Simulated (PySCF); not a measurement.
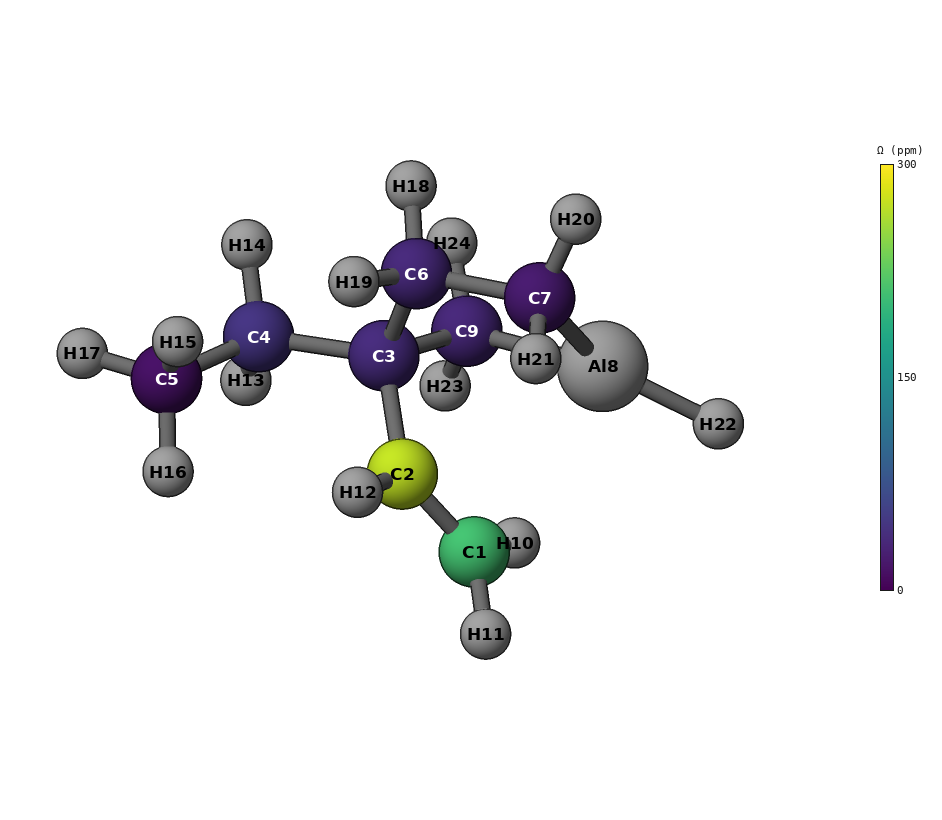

The C atoms are coloured by the span of their shielding tensor. The computed structure is the end point of a GFN2-xTB optimisation. No frequency run is at hand to confirm it as a minimum. Method: GIAO PBE0/pcSseg-1 NMR shielding, non-relativistic, gas phase (PySCF 2.14.0). Principal shieldings σ11 ≤ σ22 ≤ σ33, span Ω = σ33 − σ11, skew κ = 3(σiso − σ22)/Ω.

Question: Which C atom has the most anisotropic shielding?

Answer: C2, with a span of 271 ppm.

Give the shielding tensors of the C atoms.

| atom | σ11 | σ22 | σ33 | σiso | Ω | κ |
| --- | --- | --- | --- | --- | --- | --- |
| C1 | −38.4 | 81.6 | 172.1 | 71.8 | 210.5 | −0.14 |
| C2 | −115.3 | −4.0 | 155.5 | 12.1 | 270.9 | 0.18 |
| C3 | 120.9 | 131.9 | 159.4 | 137.4 | 38.5 | 0.43 |
| C4 | 125.3 | 134.0 | 171.6 | 143.7 | 46.3 | 0.63 |
| C5 | 168.9 | 171.2 | 184.2 | 174.8 | 15.2 | 0.71 |
| C6 | 133.0 | 141.8 | 168.2 | 147.7 | 35.2 | 0.50 |
| C7 | 168.3 | 180.7 | 190.9 | 179.9 | 22.6 | −0.10 |
| C9 | 147.1 | 158.2 | 181.4 | 162.2 | 34.3 | 0.35 |

Shieldings and span in ppm.

The geometry is semi-empirical. Around Al such bond lengths and angles can be off by a tenth of an ångström or more and by several degrees, and values that hang on the shape move with them.

Cost: the PBE0/pcSseg-1 NMR shielding run behind this (24 atoms in its input) took 1.7 min on one thread of Arm Neoverse N1, with a peak memory of 1.2 GiB. The host was shared with other jobs.
